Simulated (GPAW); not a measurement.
## Quasiparticle gap of GeCl2 (2H monolayer) in GPAW

Aim: the G0W0 gap of GeCl2 (2H monolayer) on PBE, step by step.

Method: PBE and many-body steps on it, plane waves, in GPAW 26.7.0.

## 1. The structure

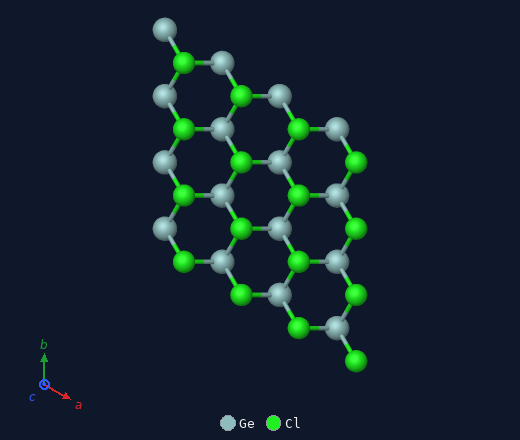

The starting structure, seen from above (germanium teal, chlorine green). 4×4×1 cells are drawn.

The cell holds 3 atoms: 1 Ge and 2 Cl. Its edges and angles: a = 2.876 Å, b = 2.876 Å, c = 13.800 Å, α = 90.0°, β = 90.0°, γ = 120.0°. Vacuum lies along c.

The start is a generated structure, not a measured one.

## 2. Relaxation

This step: GPAW 26.7.0; DFT, PBE, plane waves, PAW.

Gaps follow bond lengths, so the structure is brought to rest first.

run.py reads:

```python
import json
import numpy as np
from gpaw.mpi import world
from ase import Atoms
from ase.constraints import FixSymmetry
from ase.filters import FrechetCellFilter
from ase.optimize import BFGS
from gpaw import GPAW, PW, FermiDirac

atoms = Atoms(['Ge', 'Cl', 'Cl'],
    cell=[[2.8761118500, 0.0000000000, 0.0000000000],
      [-1.4380559250, 2.4907859262, 0.0000000000],
      [0.0000000000, 0.0000000000, 13.8000000000]],
    scaled_positions=[[0.3333333333, 0.6666666667, 0.5000000000],
      [0.6666666667, 0.3333333333, 0.6017453695],
      [0.6666666667, 0.3333333333, 0.3982546305]],
    pbc=(True, True, False))
atoms.set_constraint(FixSymmetry(atoms))
atoms.calc = GPAW(mode=PW(550),
    xc='PBE',
    kpts={'size': (12, 12, 1), 'gamma': True},
    occupations=FermiDirac(0.02),
    convergence={'density': 1e-5},
    txt='relax.txt')
steps = []
opt = BFGS(FrechetCellFilter(atoms, mask=[1, 1, 0, 0, 0, 1]), logfile='bfgs.log')
opt.attach(lambda: steps.append([atoms.get_potential_energy(), atoms.cell[:], atoms.positions.copy(), atoms.get_forces()]))
converged = opt.run(fmax=0.03, steps=50)
res = {'converged': bool(converged), 'steps': steps, 'cell': atoms.cell[:], 'frac': atoms.get_scaled_positions()}

if world.rank == 0:
    with open('result.json', 'w') as f:
        json.dump(res, f, default=lambda x: x.tolist())
```

On the command line:

```sh
$ mpirun -n 8 gpaw python run.py
```

Numbers of over 12 decimals in the logs are rounded to 6 here.

What it wrote:

```text
Step     Time          Energy          fmax
BFGS:    0        -2.941530        9.482512
BFGS:    1        -6.231712        5.739750
BFGS:    2        -8.882748        2.494992
[...]
BFGS:   10       -10.096550        0.043449
BFGS:   11       -10.096524        0.003031
```

Wall time 1.7 min (8 MPI ranks of Intel Xeon Platinum 8375C at 2.90GHz (Ice Lake), shared host); peak memory 1.7 GiB; 13 min of CPU time.

Step by step:

```
step  energy less that of the first step (eV)  largest force (eV/Å)
   1                                   0.0000                9.4825
   2                                  -3.2898                5.7397
   3                                  -5.9418                1.3429
   4                                  -6.5049                0.0378
   5                                  -6.6778                0.6602
   6                                  -6.7451                0.8842
   7                                  -6.8274                1.0048
   8                                  -6.9481                0.9697
   9                                  -7.0765                0.6702
  10                                  -7.1456                0.1954
  11                                  -7.1556                0.0068
  12                                  -7.1555                0.0030
```

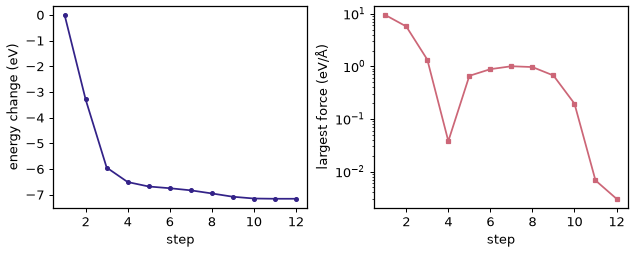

Energy and largest force along the relaxation.

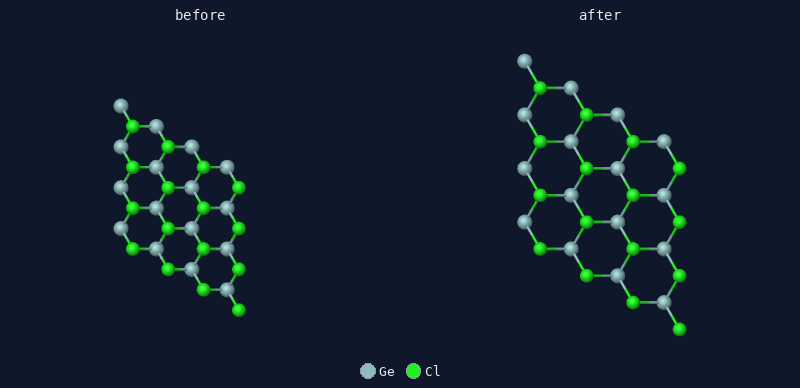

The structure before and after the relaxation, drawn at the same scale.

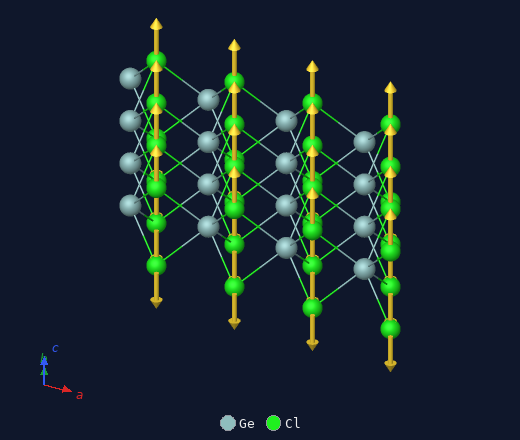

Displacements in the relaxation, exaggerated; the longest in the cell stands for 0.23 Å. 4×4×1 cells are drawn.

The atoms that moved most (Å):

```csv
atom,dx,dy,dz,length
Cl3,0.000,0.000,-0.235,0.235
Cl2,0.000,0.000,0.235,0.235
```

Final coordinates:

```cif
data_structure
_symmetry_space_group_name_H-M 'P 1'
_symmetry_Int_Tables_number 1
_cell_length_a 3.7776
_cell_length_b 3.7776
_cell_length_c 13.8000
_cell_angle_alpha 90.000
_cell_angle_beta 90.000
_cell_angle_gamma 120.000
_cell_volume 170.54
loop_
_atom_site_label
_atom_site_type_symbol
_atom_site_fract_x
_atom_site_fract_y
_atom_site_fract_z
_atom_site_occupancy
Ge1 Ge 0.33333 0.66667 0.50000 1
Cl2 Cl 0.66667 0.33333 0.61877 1
Cl3 Cl 0.66667 0.33333 0.38123 1
```

## 3. Ground state

The ground-state density comes first.

run.py reads:

```python
import json
import numpy as np
from gpaw.mpi import world
from ase import Atoms
from gpaw import GPAW, PW, FermiDirac

atoms = Atoms(['Ge', 'Cl', 'Cl'],
    cell=[[3.7775511258, 0.0000000000, 0.0000000000],
      [-1.8887755629, 3.2714552390, 0.0000000000],
      [0.0000000000, 0.0000000000, 13.8000000000]],
    scaled_positions=[[0.3333333333, 0.6666666667, 0.5000000000],
      [0.6666666667, 0.3333333333, 0.6187656178],
      [0.6666666667, 0.3333333333, 0.3812343822]],
    pbc=(True, True, False))
calc = GPAW(mode=PW(450),
    xc='PBE',
    kpts={'size': (9, 9, 1), 'gamma': True},
    occupations=FermiDirac(0.001),
    nbands=-7,
    convergence={'density': 1e-6, 'bands': -3},
    maxiter=100,
    txt='gs.txt')
atoms.calc = calc
res = {'energy': atoms.get_potential_energy()}
kpts = calc.get_ibz_k_points()
res['kpts'] = kpts
res['eigenvalues'] = [calc.get_eigenvalues(kpt=k) for k in range(len(kpts))]
res['n_electrons'] = calc.get_number_of_electrons()
calc.write('gs.gpw')

if world.rank == 0:
    with open('result.json', 'w') as f:
        json.dump(res, f, default=lambda x: x.tolist())
```

On the command line:

```sh
$ mpirun -n 8 gpaw python run.py
```

What it wrote:

```text
__  _  _
 | _ |_)|_||  |
 |__||  | ||/\| - 26.7.0

Input parameters:
  mode=PW(ecut=450.000000),
  convergence={'density': 1e-06, 'bands': -3},
  kpts=MonkhorstPack(size=(9, 9, 1), gamma=True),
  maxiter=100,
  nbands=-7,
  occupations=Occupations(name='fermi-dirac', width=0.001, fixmagmom=False),
  xc=XC(name='PBE')
  [... matrices ...]
Diagonalizing LCAO Hamiltonian
Converting LCAO to pw mode

           Cl

        Ge

           Cl

Atoms  # Å, Bohr magnetons
|   | symbol |         x |        y |        z |    initial magnetic moments |
| 0 |     Ge | -0.000000 | 2.180970 | 6.900000 | ( 0.0000,  0.0000,  0.0000) |
| 1 |     Cl |  1.888776 | 1.090485 | 8.538966 | ( 0.0000,  0.0000,  0.0000) |
| 2 |     Cl |  1.888776 | 1.090485 | 5.261034 | ( 0.0000,  0.0000,  0.0000) |

Unit cell  # Å
| periodic |         x |        y |         z |   lengths |     angles |
|      yes |  3.777551 | 0.000000 |  0.000000 |  3.777551 |  90.000000 |
|      yes | -1.888776 | 3.271455 |  0.000000 |  3.777551 |  90.000000 |
|       no |  0.000000 | 0.000000 | 13.800000 | 13.800000 | 120.000000 |

Number of symmetries: 12
Symmetry operations  # r_c * U_cc + t_c -> r_c
|    | kind |            matrix            |
|  0 |  σ   |  1, 1, 0,  0,-1, 0,  0, 0, 1 |
|  1 |  C2  |  1, 1, 0,  0,-1, 0,  0, 0,-1 |
|  2 |  E   |  1, 0, 0,  0, 1, 0,  0, 0, 1 |
|  3 |  σ   |  1, 0, 0,  0, 1, 0,  0, 0,-1 |
|  4 |  C3  |  0, 1, 0, -1,-1, 0,  0, 0, 1 |
|  5 |  S3  |  0, 1, 0, -1,-1, 0,  0, 0,-1 |
|  6 |  σ   |  0,-1, 0, -1, 0, 0,  0, 0, 1 |
|  7 |  C2  |  0,-1, 0, -1, 0, 0,  0, 0,-1 |
|  8 |  σ   | -1, 0, 0,  1, 1, 0,  0, 0, 1 |
|  9 |  C2  | -1, 0, 0,  1, 1, 0,  0, 0,-1 |
| 10 |  C3  | -1,-1, 0,  1, 0, 0,  0, 0, 1 |
| 11 |  S3  | -1,-1, 0,  1, 0, 0,  0, 0,-1 |

BZ-sampling:
  Number of BZ points: 81
  Number of IBZ points: 12

  Monkhorst-Pack size: [9, 9, 1]
  Monkhorst-Pack shift: [0, 0, 0]

K-points  # in reciprocal-cell coordinates
|     |                                coordinates |     weight |
|   0 | (  0.00000000,   0.00000000,   0.00000000) | 0.01234568 |
|   1 | (  0.11111111,   0.00000000,   0.00000000) | 0.07407407 |
|   2 | (  0.22222222,  -0.11111111,   0.00000000) | 0.07407407 |
|   3 | (  0.22222222,   0.00000000,   0.00000000) | 0.07407407 |
|   4 | (  0.33333333,  -0.11111111,   0.00000000) | 0.14814815 |
|   5 | (  0.33333333,   0.00000000,   0.00000000) | 0.07407407 |
|   6 | (  0.33333333,   0.33333333,   0.00000000) | 0.02469136 |
|   7 | (  0.44444444,  -0.22222222,   0.00000000) | 0.07407407 |
|   8 | (  0.44444444,  -0.11111111,   0.00000000) | 0.14814815 |
|   9 | (  0.44444444,   0.00000000,   0.00000000) | 0.07407407 |
| ... |                                            |            |
|  11 | (  0.44444444,   0.44444444,   0.00000000) | 0.07407407 |

Plane wave coefficients: 3779
Cutoff: 450.000000 eV

Spin-components: 1 (collinear spins)
Bands:           16
Projectors:      15
Spin-degeneracy: 2
Datatype:        complex128

  Storage: CPU
  Wave functions: 11_609_088 bytes (1_451_136 per core)
  Projectors: 15_962_496 bytes (1_995_312 per core)
  [... matrices ...]
Parallelization:
  kpt:    4
  domain: 2
  band:   1

Density:
  Valence electrons: 18.0
  Components: 1
  Grid points: [20 20 70]
  Charge: 0.0  # |e|

Potential:
  Grid points: [20 20 70]

species:
  Ge:
    name:    Germanium
    Z:       32.0
    valence: 4
    core:    28
    charge:  0.0  # [|e|]
    compensation charges:
      type: gauss
      rc: 0.32  # [Å]
      lmax: 2
    cutoffs:
      filter: 1.77  # [Å]
      core: 3.42  # [Å]
    projectors
    | kind |    occ | energy [eV] | rcut [Å] |
    |   4s |  2.000 |     -11.726 |    1.005 |
    |   4p |  2.000 |      -3.896 |    1.005 |
    |    s |        |      15.485 |    1.005 |
    |    p |        |      23.315 |    1.005 |
    |    d |        |       0.000 |    1.005 |

    Using partial waves for Ge as LCAO basis

  Cl:
    name:    Chlorine
    Z:       17.0
    valence: 7
    core:    10
    charge:  0.0  # [|e|]
    compensation charges:
      type: gauss
      rc: 0.25  # [Å]
      lmax: 2
    cutoffs:
      filter: 1.40  # [Å]
      core: 1.49  # [Å]
    projectors
    | kind |    occ | energy [eV] | rcut [Å] |
    |   3s |  2.000 |     -20.689 |    0.794 |
    |   3p |  5.000 |      -8.594 |    0.794 |
    |    s |        |       6.523 |    0.794 |
    |    p |        |      18.617 |    0.794 |
    |    d |        |       0.000 |    0.794 |

    Using partial waves for Cl as LCAO basis

Reference energy: -82207.536644  # eV

eigensolver:
  PPCG
  Converge bands: -3
  niter=2

density mixing:
  MSR1-Mixer
  Pratt-step length: 0.05
  Maximum mixing coefficient: 0.75
  Old densities: 10
  SVD Regularization: 0.005
  Good broyden scale: 1.0
  Trust region scale: 1.0
  Backstep threshold: 4.0
  History deletion threshold: 6.0
  Fourier metric: weight=20.0, sigma=0.015

occupation numbers:
  Fermi-Dirac:
    width: 0.0010  # eV

poisson solver:
  ecut: 3600.000000  # eV

xc functional:
  name: PBE with 2 nearest neighbor stencil

Initialization done in: 2.643 s

convergence criteria:
- Maximum integral of absolute [dens]ity change: 1e-06 electrons / valence electron
- Maximum [total energy] change in last 3 cyles: 0.0005 eV / valence electron
- Maximum integral of absolute [eigenst]ate change: 4e-08 eV^2 / valence electron
maximum number of iterations: 100

SCF iterations
|iter     |     time |      energy | eigst |  dens |
|iter:   1|  |  -10.620321 | +1.07 |       |
|iter:   2|  |  -10.477735 | +0.10 | -1.06 |
|iter:   3|  |  -10.061837 | -0.86 | -1.12 |
|iter:   4|  |  -10.064023 | -1.75 | -1.69 |
|iter:   5|  |  -10.065732c| -2.36 | -1.99 |
|iter:   6|  |  -10.065763c| -3.04 | -3.05 |
|iter:   7|  |  -10.065767c| -3.50 | -3.56 |
|iter:   8|  |  -10.065767c| -4.35 | -4.01 |
|iter:   9|  |  -10.065767c| -5.00 | -4.53 |
|iter:  10|  |  -10.065767c| -5.67 | -5.35 |
|iter:  11|  |  -10.065767c| -6.26 | -5.76 |
|iter:  12|  |  -10.065767c| -6.74 | -6.53c|
|iter:  13|  |  -10.065767c| -7.40c| -6.93c|

Converged in 13 steps
SCF loop duration: 4.809 s (0.370 s/step)
Energy contributions relative to reference atoms: (reference = -82207.536644)
  [... matrices ...]
Energy contributions:
  Kinetic:           9.341716
  Coulomb:         -10.782464
  Zero:             -0.006249
  External:          0.000000
  Xc:               -8.618770
  Entropy:          -0.000000
  Spinorbit:         0.000000
  ----------------------------
  Free energy:     -10.065767
  Extrapolated:    -10.065767

dipole moment: (-0.058227, 0.033758, 0.000444)  # |e|*Ang

Fermi level: -1.241
Eigenvalues  # (at kpt = [0.000, 0.000, 0.000])
| band index |      eig [eV] | occ [0-2] |
|          0 |       -17.655 |     2.000 |
|          1 |       -17.024 |     2.000 |
|          2 |        -9.948 |     2.000 |
|          3 |        -4.885 |     2.000 |
|          4 |        -4.773 |     2.000 |
|          5 |        -4.773 |     2.000 |
|          6 |        -4.253 |     2.000 |
|          7 |        -4.253 |     2.000 |
|          8 |        -3.851 |     2.000 |
|          9 |         0.175 |     0.000 |
|         10 |         1.037 |     0.000 |
|         11 |         1.037 |     0.000 |
|         12 |         3.429 |     0.000 |
|         13 |         4.191 |     0.000 |
|         14 |         5.311 |     0.000 |
|         15 |         5.704 |     0.000 |

Gap: 3.016 eV
Transition (v -> c):
  (s=0, k=2, n=8, [0.22, -0.11, 0.00]) -> (s=0, k=6, n=9, [0.33, 0.33, 0.00])
Direct/indirect transitions are different
Direct gap: 3.115 eV
Transition at: (s=0, k=6, n=8, [0.33, 0.33, 0.00])
vacuum-level: 4.086  # V
# Writing to gs.gpw (mode='')
  [... matrices ...]
```

Elapsed: 11 s, on 8 MPI ranks; peak memory 1.3 GiB.

Numbers from this step:

| Quantity | Value |
| --- | --- |
| total energy | -10.07 eV |
| gap | 3.016 eV |
| k of the valence top | 0.2222, -0.1111, 0 |
| k of the conduction bottom | 0.3333, 0.3333, 0 |
| least direct gap | 3.115 eV |

The gap is indirect, with the least direct gap 0.10 eV higher.

## 4. Empty states on the mesh, 9×9×1 mesh, 287 bands

The sums over transitions need many empty states on a uniform mesh; this step solves for them.

run.py reads:

```python
import json
import numpy as np
from gpaw.mpi import world
from gpaw import GPAW

calc = GPAW('gs.gpw').fixed_density(kpts={'size': (9, 9, 1), 'gamma': True},
    parallel={'domain': 1, 'band': 1},
    txt='nscf.txt')
calc.diagonalize_full_hamiltonian(nbands=287)
calc.write('full.gpw', mode='all')
res = {}
kpts = calc.get_ibz_k_points()
res['kpts'] = kpts
res['eigenvalues'] = [calc.get_eigenvalues(kpt=k) for k in range(len(kpts))]
res['n_electrons'] = calc.get_number_of_electrons()

if world.rank == 0:
    with open('result.json', 'w') as f:
        json.dump(res, f, default=lambda x: x.tolist())
```

On the command line:

```sh
$ mpirun -n 8 gpaw python run.py
```

What it wrote:

```text
Diagonalizing LCAO Hamiltonian
Converting LCAO to pw mode
convergence criteria:
- Maximum integral of absolute [eigenst]ate change: 4e-08 eV^2 / valence electron
maximum number of iterations: 100

SCF iterations
|iter     |     time |      energy | eigst |  dens |
|iter:   1|  |             | +1.00 |       |
|iter:   2|  |             | +0.07 |       |
|iter:   3|  |             | -0.94 |       |
[...]
|iter:  14|  |             | -6.75 |       |
|iter:  15|  |             | -7.38 |       |
|iter:  16|  |             | -7.69c|       |
SCF steps: 16
  __  _  _
 | _ |_)|_||  |
 |__||  | ||/\| - 26.7.0

Input parameters:
  mode=PW(ecut=450.000000),
  convergence={'density': 1e-06, 'bands': -3},
  gpts=array([20, 20, 70]),
  kpts=MonkhorstPack(size=(9, 9, 1), gamma=True),
  maxiter=100,
  nbands=16,
  occupations=Occupations(name='fermi-dirac', width=0.001, fixmagmom=False),
  parallel={'domain': 1, 'band': 1},
  xc=XC(name='PBE')
Matrix size: 3779x3779
# Writing to full.gpw (mode='all')
  [... matrices ...]

timing:  # [seconds]
  Total: 83.574  # ━━━━━━━━━━━━━━━━━━━━━━━━━━━━━━━━━━━━━━━━━━━━━━━━━━━━━━━━━━
```

Elapsed: 93 s, on 8 MPI ranks; peak memory 8.4 GiB.

This step gave:

- gap: 3.016 eV
- k of the valence top: 0.2222, -0.1111, 0
- k of the conduction bottom: 0.3333, 0.3333, 0
- least direct gap: 3.115 eV
- k points computed: 12
- lowest point of the top converged band, above the valence top: 79.8702 eV

On this mesh the gap is 3.016 eV.

(Continued in part 2 of 2.)

[Paths, hosts, dates, memory and timing lines, banners, echoed tables and standing remarks are left out of the program output.]

[Logs are printed without paths, hosts, clocks, repeated set-up lines and the standing remarks that a program may print on its own settings, such as how far it seeks lower states.]

[Runs of the session that timed out or met a known fault of the program may be left out.]

[Hosts, paths, dates, database ids (printed as entryN), source tags and the programs' standing remarks are cut or masked in the printed files.]
